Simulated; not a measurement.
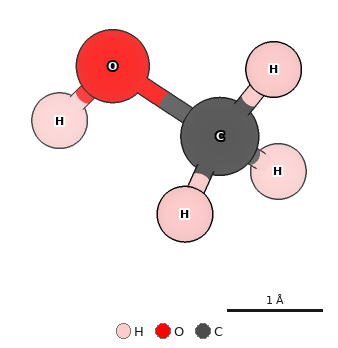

Starting structure of CH4O. The picture is a ball-and-stick view, seen at a tilt.

It is one of the separated reactants of a reaction.

Method: RKS PBE0-D4/def2-TZVP.

Input
```yaml
crystal:
  periodic: [false, false, false]
  atoms:
    - {symbol: H, position_ang: [0.446736, -1.381518, 0.595826]}
    - {symbol: O, position_ang: [0.222431, -0.445365, 0.569638]}
    - {symbol: C, position_ang: [1.340428, 0.324562, 0.077961]}
    - {symbol: H, position_ang: [1.018619, 1.362322, 0.097311]}
    - {symbol: H, position_ang: [2.191014, 0.178989, 0.742587]}
    - {symbol: H, position_ang: [1.581330, 0.027205, -0.942893]}
basis:
  gaussian: {orbitals: def2-TZVP}
hamiltonian: {xc: pbe0, dispersion: d4}
relax: {f_tol: 0.005, max_steps: 200}
```

Launched with:
```bash
dft run in.yaml --threads 4 --pin off --events-out ev --progress --plain --max-ram 9574MiB
```

> Predict the outcome.

The atom that moves furthest after the best rigid fit is C3 (0.037 Å). By element the largest moves are C 0.037 Å, H 0.022 Å, O 0.011 Å. Among the contacts that change: O2–C3 1.444 → 1.409 Å, C3–H5 1.089 → 1.097 Å. Among the angles between lasting bonds that change: O2–C3–H5 109.0° → 112.4°, H5–C3–H6 111.2° → 108.6°, H4–C3–H5 110.4° → 108.1°. After 5 geometry steps the energy has fallen by 3.54 kJ/mol. The largest force component goes from 1 to 0.0017 eV/Å.

The structure at the end:

```xyz
6

H     0.4534   -1.3670    0.5801
O     0.2168   -0.4374    0.5737
C     1.3166    0.3006    0.0932
H     1.0228    1.3508    0.0964
H     2.2030    0.1931    0.7308
H     1.5879    0.0261   -0.9338
```

Cost: the PBE0-D4/def2-TZVP relaxation behind this (6 atoms in its input) took 4.3 s on 4 threads of Arm Neoverse N1. The host was shared with other jobs. The program was a development build.
